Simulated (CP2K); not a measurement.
# MNDO run of C2H4AlN (SMILES [CH3][AlH][C]#N)

What is the energy difference between two shapes of C2H4AlN at MNDO? 

Program for the calculation: CP2K 2026.2.

2 further runs of the same task are left out: 2 set aside as unsound or not needed.

## (1) The system as given

The species is C2H4AlN (8 atoms), meant as a singlet with charge 0. SMILES: `[CH3][AlH][C]#N`. Geometry: a GFN2-xTB relaxation, a rough one for these elements and not checked as a minimum.

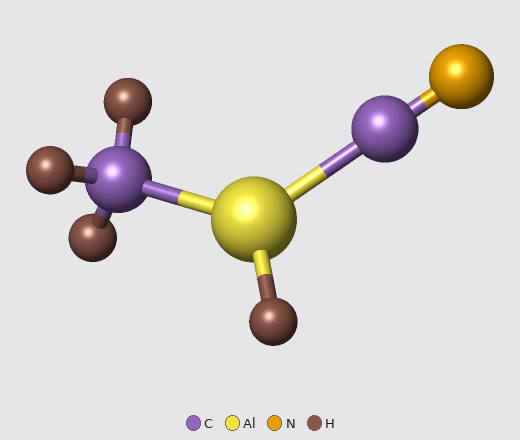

Viewed from a chosen angle; carbon purple, aluminium yellow, nitrogen amber, hydrogen brown.

## (2) The energy at MNDO

job.inp

```
&GLOBAL
  PROJECT job
  RUN_TYPE ENERGY
  PRINT_LEVEL MEDIUM
&END GLOBAL

&FORCE_EVAL
  METHOD QUICKSTEP
  &DFT
    ! Quickstep
    &QS
      METHOD MNDO
      EPS_DEFAULT 1.0E-10
      &SE
        &COULOMB
          CUTOFF [angstrom] 50
          RC_RANGE [angstrom] 0
        &END COULOMB
        &EXCHANGE
          CUTOFF [angstrom] 50
          RC_RANGE [angstrom] 0
        &END EXCHANGE
      &END SE
    &END QS
    ! no periodic images
    &POISSON
      PERIODIC NONE
      POISSON_SOLVER ANALYTIC
    &END POISSON
    ! self-consistent field
    &SCF
      SCF_GUESS ATOMIC
      EPS_SCF 1.0E-06
      MAX_SCF 40
      &OT
        MINIMIZER CG
        PRECONDITIONER FULL_ALL
      &END OT
      &OUTER_SCF
        EPS_SCF 1.0E-06
        MAX_SCF 8
      &END OUTER_SCF
    &END SCF
    ! extra output
    &PRINT
      &MOMENTS
        PERIODIC F
        REFERENCE COM
        MAX_MOMENT 1
      &END MOMENTS
      &MO_CUBES
        NLUMO 3
        NHOMO -1
        WRITE_CUBE F
      &END MO_CUBES
      &HIRSHFELD OFF
      &END HIRSHFELD
    &END PRINT
  &END DFT
  &SUBSYS
    &CELL
      ABC 20.4 19.4 18.2
      PERIODIC NONE
    &END CELL
    &COORD
      SCALED T
      C    0.43211936   0.55348789   0.47913022
      Al   0.46266691   0.46416418   0.51896099
      C    0.55405368   0.43140387   0.50793681
      N    0.60719387   0.41205284   0.50131319
      H    0.39280613   0.54829871   0.43839945
      H    0.41336838   0.58858273   0.52145110
      H    0.47269289   0.58039253   0.45167802
      H    0.42086936   0.41141727   0.56160055
    &END COORD
  &END SUBSYS
&END FORCE_EVAL
```

The run is started by

```
$ OMP_NUM_THREADS=1 cp2k.psmp -i job.inp -o job.out
```

Standard output:

```text
CP2K| version string:                                       CP2K version 2026.2
 CP2K| Input file name                                                   job.inp

 GLOBAL| Basis set file name                                           BASIS_SET
 GLOBAL| Potential file name                                           POTENTIAL
 GLOBAL| Coordinate file name                                      __STD_INPUT__
 GLOBAL| Method name                                                        CP2K
 GLOBAL| Project name                                                        job
 GLOBAL| Run type                                                         ENERGY
 GLOBAL| FFT library                                                       FFTW3
 GLOBAL| Diagonalization library                                       ScaLAPACK
 GLOBAL| Global print level                                               MEDIUM
 GLOBAL| Total number of message passing processes                             1
 GLOBAL| Number of threads for this process                                    1
 GLOBAL| CPU model name            Intel(R) Xeon(R) Platinum 8375C CPU @ 2.90GHz

 CELL| Volume [angstrom^3]:                                          7202.832000
 CELL| Vector a [angstrom]:      20.400     0.000     0.000   |a| =    20.400000
 CELL| Vector b [angstrom]:       0.000    19.400     0.000   |b| =    19.400000
 CELL| Vector c [angstrom]:       0.000     0.000    18.200   |c| =    18.200000
 CELL| Angle (b,c), alpha [degree]:                                    90.000000
 CELL| Angle (a,c), beta  [degree]:                                    90.000000
 CELL| Angle (a,b), gamma [degree]:                                    90.000000
 CELL| Numerically orthorhombic:                                             YES
 CELL| Periodicity                                                          NONE

 GENERATE|  Preliminary Number of Bonds generated:                             0
 GENERATE|  Achieved consistency in connectivity generation.

                                   2008 - 2015

 SEMIEMPIRICAL|                             Coulomb Integral cutoff/taper values
 SEMIEMPIRICAL| Cutoff [a.u.]                                             94.486
 SEMIEMPIRICAL| Taper  [a.u.]                                             94.486
 SEMIEMPIRICAL| Range  [a.u.]                                              0.000

 SEMIEMPIRICAL|                            Exchange Integral cutoff/taper values
 SEMIEMPIRICAL| Cutoff [a.u.]                                             94.486
 SEMIEMPIRICAL| Taper  [a.u.]                                             94.486
 SEMIEMPIRICAL| Range  [a.u.]                                              0.000

 ATOMIC KIND INFORMATION

  1. Atomic kind: C                                     Number of atoms:       2

     Orbital Basis Set                                             Carbon_STO-6G

       Number of orbital shell sets:                                           2
       Number of orbital shells:                                               2
       Number of primitive Cartesian functions:                               12
       Number of Cartesian basis functions:                                    4
       Number of spherical basis functions:                                    4
       Norm type:                                                              2

     AE Potential information for                                         Carbon
       Gaussian exponent of the core charge distribution:               3.373250
       Electronic configuration (s p d ...):                       2   2   0   0

  2. Atomic kind: Al                                    Number of atoms:       1

     Orbital Basis Set                                          Aluminium_STO-6G

       Number of orbital shell sets:                                           2
       Number of orbital shells:                                               2
       Number of primitive Cartesian functions:                               12
       Number of Cartesian basis functions:                                    4
       Number of spherical basis functions:                                    4
       Norm type:                                                              2

     AE Potential information for                                      Aluminium
       Gaussian exponent of the core charge distribution:               1.436369
       Electronic configuration (s p d ...):                       2   1   0   0

  3. Atomic kind: N                                     Number of atoms:       1

     Orbital Basis Set                                           Nitrogen_STO-6G

       Number of orbital shell sets:                                           2
       Number of orbital shells:                                               2
       Number of primitive Cartesian functions:                               12
       Number of Cartesian basis functions:                                    4
       Number of spherical basis functions:                                    4
       Norm type:                                                              2

     AE Potential information for                                       Nitrogen
       Gaussian exponent of the core charge distribution:               3.555556
       Electronic configuration (s p d ...):                       2   3   0   0

  4. Atomic kind: H                                     Number of atoms:       4

     Orbital Basis Set                                           Hydrogen_STO-6G

       Number of orbital shell sets:                                           1
       Number of orbital shells:                                               1
       Number of primitive Cartesian functions:                                6
       Number of Cartesian basis functions:                                    1
       Number of spherical basis functions:                                    1
       Norm type:                                                              2

     AE Potential information for                                       Hydrogen
       Gaussian exponent of the core charge distribution:              12.500000
       Electronic configuration (s p d ...):                       1   0   0   0

 MOLECULE KIND INFORMATION

 All atoms are their own molecule, skipping detailed information

 TOTAL NUMBERS AND MAXIMUM NUMBERS

  Total number of            - Atomic kinds:                                   4
                             - Atoms:                                          8
                             - Shell sets:                                    12
                             - Shells:                                        12
                             - Primitive Cartesian functions:                 72
                             - Cartesian basis functions:                     20
                             - Spherical basis functions:                     20

  Maximum angular momentum of the orbital basis functions:                     1

 MODULE QUICKSTEP: ATOMIC COORDINATES IN ANGSTROM

   Atom Kind Element         X             Y             Z       Z(eff)     Mass
      1    1 C     6      8.815235     10.737665      8.720170   4.0000  12.0107
      2    2 Al   13      9.438405      9.004785      9.445090   3.0000  26.9815
      3    1 C     6     11.302695      8.369235      9.244450   4.0000  12.0107
      4    3 N     7     12.386755      7.993825      9.123900   5.0000  14.0067
      5    4 H     1      8.013245     10.636995      7.978870   1.0000   1.0079
      6    4 H     1      8.432715     11.418505      9.490410   1.0000   1.0079
      7    4 H     1      9.642935     11.259615      8.220540   1.0000   1.0079
      8    4 H     1      8.585735      7.981495     10.221130   1.0000   1.0079

 SCF PARAMETERS         Density guess:                                    ATOMIC
                        --------------------------------------------------------
                        max_scf:                                              40
                        max_scf_history:                                       0
                        max_diis:                                              4
                        --------------------------------------------------------
                        eps_scf:                                        1.00E-06
                        eps_scf_history:                                0.00E+00
                        eps_diis:                                       0.00E+00
                        eps_eigval:                                     1.00E-05
                        --------------------------------------------------------
                        level_shift [a.u.]:                             0.000000
                        --------------------------------------------------------
                        Outer loop SCF in use
                        No variables optimised in outer loop
                        eps_scf                                         1.00E-06
                        max_scf                                                8
                        No outer loop optimization
                        step_size                                       5.00E-01

 PW_GRID| Information for grid number                                          1
 PW_GRID| Cutoff [a.u.]                                                      1.0
 PW_GRID| spherical cutoff:                                                   NO
 PW_GRID|   Bounds   1             -9       8                Points:          18
 PW_GRID|   Bounds   2             -9       8                Points:          18
 PW_GRID|   Bounds   3             -7       7                Points:          15
 PW_GRID| Volume element (a.u.^3)   10.00         Volume (a.u.^3)     48607.1203
 PW_GRID| Grid span                                                    FULLSPACE

 POISSON| Solver                                                        ANALYTIC
 POISSON| Periodicity                                                       NONE

 Extrapolation method: initial_guess

 Number of electrons:                                                         20
 Number of occupied orbitals:                                                 10
 Number of molecular orbitals:                                                10

 Number of orbital functions:                                                 20
 Number of independent orbital functions:                                     20

 SCF WAVEFUNCTION OPTIMIZATION

  ----------------------------------- OT ---------------------------------------
  Minimizer      : CG                  : conjugate gradient
  Preconditioner : FULL_ALL            : diagonalization, state selective
  Precond_solver : DEFAULT
  Line search    : 2PNT                : 2 energies, one gradient
  stepsize       :    0.15000000                  energy_gap     :    0.08000000
  eps_taylor     :   0.10000E-15                  max_taylor     :             4
  ----------------------------------- OT ---------------------------------------

  Step     Update method      Time    Convergence         Total energy    Change
  ------------------------------------------------------------------------------
     1 OT CG       0.15E+00    0.0     0.48154570       -16.7334422658 -1.67E+01
     - OT LS       0.97E-01    0.0                      -18.3023141960
     2 OT CG       0.97E-01    0.0     0.37537355       -19.5330181362 -2.80E+00
     - OT LS       0.42E-01    0.0                      -19.2406335057
     3 OT CG       0.42E-01    0.0     0.36284027       -19.9771980686 -4.44E-01
     - OT LS       0.47E-01    0.0                      -20.5925927806
     4 OT CG       0.47E-01    0.0     0.15955572       -20.5928016250 -6.16E-01
     - OT LS       0.62E-01    0.0                      -20.7307808663
     5 OT CG       0.62E-01    0.0     0.08689842       -20.7373691202 -1.45E-01
     - OT LS       0.76E-01    0.0                      -20.7912162034
     6 OT CG       0.76E-01    0.0     0.06324650       -20.7925861441 -5.52E-02
     - OT LS       0.49E-01    0.0                      -20.8064114188
     7 OT CG       0.49E-01    0.0     0.03774369       -20.8118858966 -1.93E-02
     - OT LS       0.75E-01    0.0                      -20.8213349314
     8 OT CG       0.75E-01    0.0     0.02048701       -20.8226197353 -1.07E-02
     - OT LS       0.80E-01    0.0                      -20.8259773904
     9 OT CG       0.80E-01    0.0     0.01621572       -20.8259893892 -3.37E-03
     - OT LS       0.49E-01    0.0                      -20.8267427457
    10 OT CG       0.49E-01    0.0     0.00854222       -20.8272727631 -1.28E-03
     - OT LS       0.83E-01    0.0                      -20.8277756865
    11 OT CG       0.83E-01    0.0     0.00523053       -20.8278771450 -6.04E-04
     - OT LS       0.75E-01    0.0                      -20.8280794694
    12 OT CG       0.75E-01    0.0     0.00425903       -20.8280818270 -2.05E-04
     - OT LS       0.51E-01    0.0                      -20.8281523528
    13 OT CG       0.51E-01    0.0     0.00197150       -20.8281735073 -9.17E-05
     - OT LS       0.79E-01    0.0                      -20.8282002302
    14 OT CG       0.79E-01    0.0     0.00119038       -20.8282042148 -3.07E-05
     - OT LS       0.63E-01    0.0                      -20.8282126445
    15 OT CG       0.63E-01    0.0     0.00090307       -20.8282131919 -8.98E-06
     - OT LS       0.57E-01    0.0                      -20.8282177908
    16 OT CG       0.57E-01    0.0     0.00043484       -20.8282178471 -4.66E-06
     - OT LS       0.81E-01    0.0                      -20.8282192470
    17 OT CG       0.81E-01    0.0     0.00032249       -20.8282193822 -1.54E-06
     - OT LS       0.61E-01    0.0                      -20.8282199500
    18 OT CG       0.61E-01    0.0     0.00019908       -20.8282200182 -6.36E-07
     - OT LS       0.57E-01    0.0                      -20.8282202427
    19 OT CG       0.57E-01    0.0     0.00012365       -20.8282202439 -2.26E-07
     - OT LS       0.75E-01    0.0                      -20.8282203523
    20 OT CG       0.75E-01    0.0     0.00007631       -20.8282203591 -1.15E-07
     - OT LS       0.68E-01    0.0                      -20.8282203984
    21 OT CG       0.68E-01    0.0     0.00005011       -20.8282203989 -3.98E-08
     - OT LS       0.53E-01    0.0                      -20.8282204109
    22 OT CG       0.53E-01    0.0     0.00003137       -20.8282204121 -1.32E-08
     - OT LS       0.79E-01    0.0                      -20.8282204190
    23 OT CG       0.79E-01    0.0     0.00001704       -20.8282204199 -7.80E-09
     - OT LS       0.71E-01    0.0                      -20.8282204219
    24 OT CG       0.71E-01    0.0     0.00001320       -20.8282204220 -2.07E-09
     - OT LS       0.54E-01    0.0                      -20.8282204228
    25 OT CG       0.54E-01    0.0     0.00000747       -20.8282204229 -9.33E-10
     - OT LS       0.82E-01    0.0                      -20.8282204233
    26 OT CG       0.82E-01    0.0     0.00000445       -20.8282204234 -4.59E-10
     - OT LS       0.73E-01    0.0                      -20.8282204235
    27 OT CG       0.73E-01    0.0     0.00000382       -20.8282204235 -1.44E-10
     - OT LS       0.59E-01    0.0                      -20.8282204236
    28 OT CG       0.59E-01    0.0     0.00000225       -20.8282204236 -8.62E-11
     - OT LS       0.94E-01    0.0                      -20.8282204236
    29 OT CG       0.94E-01    0.0     0.00000143       -20.8282204236 -4.79E-11
     - OT LS       0.57E-01    0.0                      -20.8282204236
    30 OT CG       0.57E-01    0.0     0.00000102       -20.8282204236 -1.17E-11
     - OT LS       0.61E-01    0.0                      -20.8282204237
    31 OT CG       0.61E-01    0.0     0.00000054       -20.8282204237 -6.29E-12

  *** SCF run converged in    31 steps ***

  Core-core repulsion energy [eV]:                            885.88256009434372
  Core Hamiltonian energy [eV]:                              -873.19026354618063
  Two-electron integral energy [eV]:                        -1158.91399509016765
  Electronic energy [eV]:                                   -1452.64726109126445

  Total energy [eV]:                                         -566.76470099692074

  Atomic reference energy [eV]:                               567.88215265666372
  Heat of formation [kcal/mol]:                                25.76904949101549

  outer SCF iter =    1 RMS gradient =   0.54E-06 energy =        -20.8282204237
  outer SCF loop converged in   1 iterations or   61 steps

 POPULATION ANALYSIS

  # Atom   Element   Kind        Atomic population                    Net charge
       1      C         1                 4.162864                     -0.162864
       3      C         1                 4.301927                     -0.301927
       2      Al        2                 2.138254                      0.861746
       4      N         3                 5.147468                     -0.147468
       5      H         4                 1.003308                     -0.003308
       6      H         4                 1.003438                     -0.003438
       7      H         4                 1.009050                     -0.009050
       8      H         4                 1.233689                     -0.233689
 # Total charge                          20.000000                     -0.000000

 SE_DIPOLE| Dipole type                                             non-periodic
 SE_DIPOLE| Moment [a.u.]           1.22186965      -0.60463897      -0.03655468
 SE_DIPOLE| Moment [Debye]          3.10568257      -1.53683883      -0.09291273
 SE_DIPOLE| Derivative [a.u.]       0.00000000       0.00000000       0.00000000

 *** WARNING in qs_scf_post_se.F:140 :: Printing of MO cube files not ***
 *** implemented for Semi-Empirical method.                           ***

 ENERGY| Total FORCE_EVAL ( QS ) energy [hartree]            -20.828220423650549

 MEMORY| Estimated peak process memory [MiB]                                 188

 -------------------------------------------------------------------------------
 ----                             MULTIGRID INFO                            ----
 -------------------------------------------------------------------------------
 total grid count     :          1806              cutoff [a.u.]            1.00

 -------------------------------------------------------------------------------
 -                                                                             -
 -                                T I M I N G                                  -
 -                                                                             -
 -------------------------------------------------------------------------------
 SUBROUTINE                       CALLS  ASD         SELF TIME        TOTAL TIME
                                MAXIMUM       AVERAGE  MAXIMUM  AVERAGE  MAXIMUM
 CP2K                                 1  1.0    0.005    0.005    0.518    0.518
 qs_energies                          1  2.0    0.000    0.000    0.507    0.507
 scf_env_do_scf                       1  3.0    0.000    0.000    0.503    0.503
 scf_env_do_scf_inner_loop           61  4.0    0.004    0.004    0.496    0.496
 qs_scf_new_mos                      61  5.0    0.000    0.000    0.441    0.441
 qs_scf_loop_do_ot                   61  6.0    0.000    0.000    0.441    0.441
 ot_scf_mini                         61  7.0    0.001    0.001    0.412    0.412
 dbcsr_multiply_generic             870 10.0    0.026    0.026    0.364    0.364
 ot_mini                             61  8.0    0.000    0.000    0.200    0.200
 make_m2s                          1740 11.0    0.012    0.012    0.169    0.169
 qs_ot_get_derivative                31  9.0    0.000    0.000    0.166    0.166
 qs_ot_get_p                         62  8.0    0.000    0.000    0.162    0.162
 qs_ot_get_derivative_diag           30 10.0    0.001    0.001    0.127    0.127
 make_images                       1740 12.0    0.022    0.022    0.104    0.104
 qs_ot_p2m_diag                      61  9.0    0.002    0.002    0.095    0.095
 -------------------------------------------------------------------------------

 -------------------------------------------------------------------------------
```

Wall time 1.5 s (1 thread of Intel Xeon Platinum 8375C at 2.90GHz (Ice Lake), shared host); peak memory 0.18 GiB.

(Continued in part 2 of 2.)
